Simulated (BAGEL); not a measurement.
# [C2H3BF2]+ (SMILES [CH2][CH+]B(F)F) at UHF/3-21G (density fitting with qzvpp-jkfit)

Aim: the vertical doublet–quartet gap of [C2H3BF2]+ at UHF/3-21G (density fitting with qzvpp-jkfit), from 2 runs. 

Program for the calculation: BAGEL 1.2.2.

6 further runs of the same task are left out: 4 that didn't finish, 2 set aside as unsound or not needed. Runs told in other sessions of the task aren't counted.

## (1) The system as given

[C2H3BF2]+: 8 atoms, total charge +1, spin state doublet. SMILES: `[CH2][CH+]B(F)F`. The shape is that of a GFN2-xTB optimisation. This is one conformer, not always the lowest.

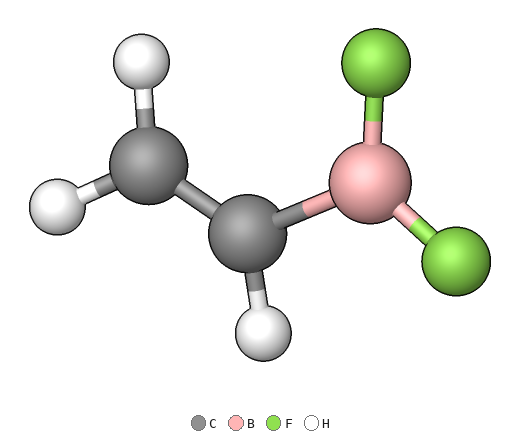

The structure, seen from a chosen angle (carbon grey, boron pink, fluorine green, hydrogen white).

## (2) The energy at UHF/3-21G (density fitting with qzvpp-jkfit)

input.json reads:

```json
{ "bagel": [

{
  "title": "molecule",
  "basis": "3-21g",
  "df_basis": "qzvpp-jkfit",
  "angstrom": true,
  "geometry": [
    { "atom": "C", "xyz": [      -0.748500,       0.710400,       0.762900 ] },
    { "atom": "C", "xyz": [      -0.432730,      -0.310060,       0.021100 ] },
    { "atom": "B", "xyz": [       0.991490,      -0.492460,      -0.764230 ] },
    { "atom": "F", "xyz": [       1.256660,      -1.602310,      -1.347520 ] },
    { "atom": "F", "xyz": [       1.797170,       0.511400,      -0.776640 ] },
    { "atom": "H", "xyz": [      -1.558300,       0.685020,       1.503220 ] },
    { "atom": "H", "xyz": [      -0.248520,       1.681760,       0.783270 ] },
    { "atom": "H", "xyz": [      -1.057280,      -1.183750,      -0.182100 ] }
  ]
},

{
  "title": "uhf",
  "charge": 1,
  "nopen": 1
},

{
  "title": "print",
  "file": "orbitals.molden",
  "orbitals": true
}

]}
```

The run is started by

```console
$ BAGEL_NUM_THREADS=1 BAGEL input.json > input.out
```

Standard output:

```text
* using 1 threads per process

  ===============================================================
  ===============================================================

  *** Geometry ***

  { "atom" : "C", "xyz" : [     -1.414460,      1.342461,      1.441672 ] },
  { "atom" : "C", "xyz" : [     -0.817741,     -0.585928,      0.039873 ] },
  { "atom" : "B", "xyz" : [      1.873645,     -0.930615,     -1.444185 ] },
  { "atom" : "F", "xyz" : [      2.374743,     -3.027927,     -2.546444 ] },
  { "atom" : "F", "xyz" : [      3.396159,      0.966406,     -1.467637 ] },
  { "atom" : "H", "xyz" : [     -2.944760,      1.294500,      2.840674 ] },
  { "atom" : "H", "xyz" : [     -0.469635,      3.178066,      1.480166 ] },
  { "atom" : "H", "xyz" : [     -1.997970,     -2.236963,     -0.344119 ] },

  Number of auxiliary basis functions:      433

  Since a DF basis is specified, we compute 2- and 3-index integrals:
    o Being stored without compression. Storage requirement is 0.009 GB

  Number of basis functions:       51
  Number of electrons      :       38

    * METHOD: MOLECULE                             0.22

  *** Open-shell HF ***

  === Nuclear Repulsion ===
   151.4004531613

      * DIIS with orbital gradients will be used.

  === UHF iteration (3-21g) ===
      0       -298.98167497          0.05460463           0.08
      1       -299.11720352          0.03167518           0.08
      2       -299.14951166          0.01840812           0.08
      3       -299.16448017          0.00287273           0.08
      4       -299.16822970          0.00193369           0.08
      5       -299.17081458          0.00122567           0.08
      6       -299.17218891          0.00052474           0.08
      7       -299.17236454          0.00022764           0.08
      8       -299.17241393          0.00009476           0.08
      9       -299.17241951          0.00005022           0.08
     10       -299.17242081          0.00002352           0.08
     11       -299.17242102          0.00000730           0.08
     12       -299.17242108          0.00000364           0.08
     13       -299.17242109          0.00000250           0.08
     14       -299.17242109          0.00000171           0.08
     15       -299.17242109          0.00000077           0.08
     16       -299.17242109          0.00000038           0.08
     17       -299.17242109          0.00000017           0.08
     18       -299.17242109          0.00000007           0.08
     19       -299.17242109          0.00000003           0.08
     20       -299.17242110          0.00000002           0.08
     21       -299.17242109          0.00000001           0.08
    * SCF iteration converged.

    * S^2 (UHF) is 0.7596

    * Permanent dipole moment:
           (    2.452329,    -0.832730,    -1.689401) a.u.

    * METHOD: UHF                                  1.89

    * METHOD: PRINT                                0.01

  ===============================================================
```

Run time: 2.3 s. Hardware: 1 thread of Arm Neoverse N1, shared host; peak memory 0.084 GiB.

## (3) The quartet at the same level

hf.json reads:

```json
{ "bagel" : [

{
  "title" : "molecule",
  "basis" : "3-21g",
  "df_basis" : "qzvpp-jkfit",
  "angstrom" : true,
  "geometry" : [
    { "atom" : "C", "xyz" : [   -0.748500,    0.710400,    0.762900 ] },
    { "atom" : "C", "xyz" : [   -0.432730,   -0.310060,    0.021100 ] },
    { "atom" : "B", "xyz" : [    0.991490,   -0.492460,   -0.764230 ] },
    { "atom" : "F", "xyz" : [    1.256660,   -1.602310,   -1.347520 ] },
    { "atom" : "F", "xyz" : [    1.797170,    0.511400,   -0.776640 ] },
    { "atom" : "H", "xyz" : [   -1.558300,    0.685020,    1.503220 ] },
    { "atom" : "H", "xyz" : [   -0.248520,    1.681760,    0.783270 ] },
    { "atom" : "H", "xyz" : [   -1.057280,   -1.183750,   -0.182100 ] }
  ]
},
{
  "title" : "uhf",
  "charge" : 1,
  "nopen" : 3
},
{
  "title" : "print",
  "file" : "orbitals.molden",
  "orbitals" : true
}

]}
```

The run is started by

```console
$ BAGEL_NUM_THREADS=1 BAGEL hf.json > hf.out
```

Standard output:

```text
* using 1 threads per process

  ===============================================================
  ===============================================================

  *** Geometry ***

  { "atom" : "C", "xyz" : [     -1.414460,      1.342461,      1.441672 ] },
  { "atom" : "C", "xyz" : [     -0.817741,     -0.585928,      0.039873 ] },
  { "atom" : "B", "xyz" : [      1.873645,     -0.930615,     -1.444185 ] },
  { "atom" : "F", "xyz" : [      2.374743,     -3.027927,     -2.546444 ] },
  { "atom" : "F", "xyz" : [      3.396159,      0.966406,     -1.467637 ] },
  { "atom" : "H", "xyz" : [     -2.944760,      1.294500,      2.840674 ] },
  { "atom" : "H", "xyz" : [     -0.469635,      3.178066,      1.480166 ] },
  { "atom" : "H", "xyz" : [     -1.997970,     -2.236963,     -0.344119 ] },

  Number of auxiliary basis functions:      433

  Since a DF basis is specified, we compute 2- and 3-index integrals:
    o Being stored without compression. Storage requirement is 0.009 GB

  Number of basis functions:       51
  Number of electrons      :       38

    * METHOD: MOLECULE                             0.22

  *** Open-shell HF ***

  === Nuclear Repulsion ===
   151.4004531613

      * DIIS with orbital gradients will be used.

  === UHF iteration (3-21g) ===
      0       -298.79301769          0.05327300           0.08
      1       -298.92369142          0.03314649           0.08
      2       -298.95482154          0.01964555           0.08
      3       -298.97055039          0.00167151           0.08
      4       -298.97152284          0.00093079           0.08
      5       -298.97195538          0.00054569           0.08
      6       -298.97214972          0.00026738           0.08
      7       -298.97220072          0.00015199           0.08
      8       -298.97221555          0.00007229           0.08
      9       -298.97221771          0.00003174           0.08
     10       -298.97221802          0.00001730           0.08
     11       -298.97221817          0.00000805           0.08
     12       -298.97221819          0.00000471           0.08
     13       -298.97221820          0.00000293           0.08
     14       -298.97221821          0.00000190           0.08
     15       -298.97221821          0.00000068           0.08
     16       -298.97221821          0.00000029           0.08
     17       -298.97221821          0.00000015           0.08
     18       -298.97221821          0.00000010           0.08
     19       -298.97221821          0.00000006           0.08
     20       -298.97221821          0.00000004           0.08
     21       -298.97221821          0.00000002           0.08
     22       -298.97221821          0.00000002           0.08
     23       -298.97221821          0.00000001           0.08
    * SCF iteration converged.

    * S^2 (UHF) is 3.7598

    * Permanent dipole moment:
           (    1.913304,    -0.275367,    -1.136618) a.u.

    * METHOD: UHF                                  2.01

    * METHOD: PRINT                                0.01

  ===============================================================
```

Wall time 2.4 s (1 thread of Arm Neoverse N1, shared host); peak memory 0.084 GiB.

## (4) Results

At UHF/3-21G (density fitting with qzvpp-jkfit):

```
                                        quantity          value
                           doublet: total energy  -299.17242 Eh
                                   doublet: ⟨S²⟩          0.760
                           quartet: total energy  -298.97222 Eh
                                   quartet: ⟨S²⟩          3.760
vertical energy of the quartet above the doublet       5.448 eV
```

At this shape the quartet lies 5.45 eV (526 kJ/mol) above the doublet.
